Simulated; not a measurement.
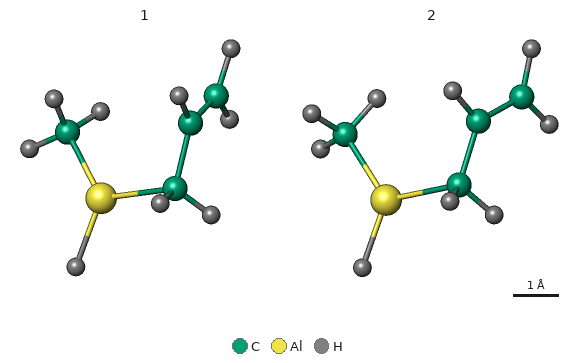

Two geometries of C$_{4}$H$_{9}$Al (coarse preliminary run), drawn at one scale. One is the start of a relaxation, the other its converged end. The picture is a ball-and-stick view, seen at a tilt.

Computed with RKS PBE-D4/def2-SVP. Set-up: force threshold 0.03 eV/Å; at most 200 steps.

### Which one is relaxed?

Structure 2 is the relaxed one. The start comes from a force field. The atom that moves furthest after the best rigid fit is an H atom (0.80 Å). By element the largest moves are H 0.80 Å, C 0.42 Å, Al 0.06 Å. Some distances before and after: C–C 1.288 → 1.349 Å, Al–C 2.047 → 1.992 Å, C–H 1.062 → 1.115 Å, Al–H 1.653 → 1.609 Å. Among the angles between lasting bonds that change: H–C–H 112.8° → 105.9°, H–C–H 113.2° → 106.6°, C–C–H 121.0° → 115.7°. Among other motions, groups turn about Al–C by about 30°, C–C by about 25°. After 22 accepted moves (25 points after the start) the energy has fallen by 38.6 kJ/mol. The largest force component goes from 4.7 to 0.027 eV/Å. The line search rejected the trial steps at points 4, 19, 21 of the run, counted from 0. The forces were under the threshold at step 18 (counted from 0), but the run went on from there. The run took 22 s on 4 threads of Intel Xeon Platinum 8488C, with other jobs on the host.
